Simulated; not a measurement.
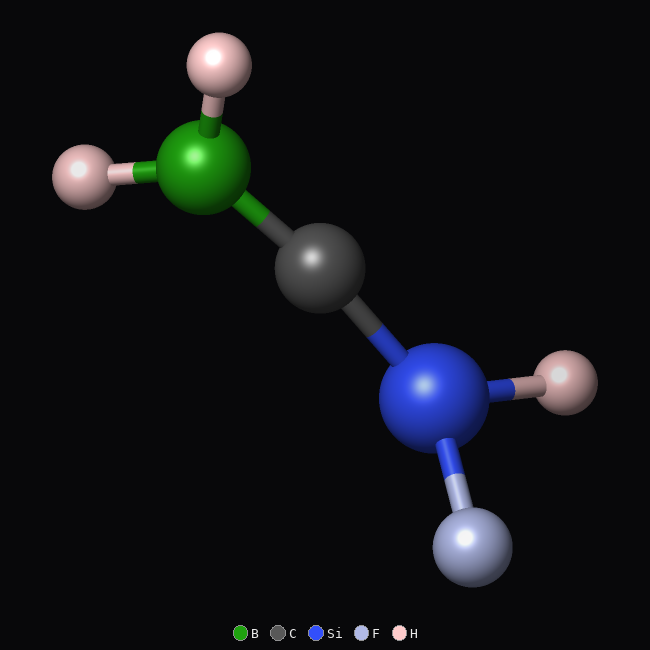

State: charge −1, singlet. Computed geometry: PBE0-D4/def2-TZVPD optimisation. No frequency run is at hand to confirm it as a minimum. Method: RKS PBE0-D4/def2-TZVPPD.

Q: Estimate the dispersion correction.

A: −12.0 kJ/mol.

Q: What is the HOMO energy (Kohn–Sham orbital)?

A: −0.78 eV.

Timing: the PBE0-D4/def2-TZVPPD run behind this (7 atoms in its input) took 2.7 s of wall time on 2 threads of AMD EPYC 9R14. The host was shared, so the time is rough. The program was a development build.
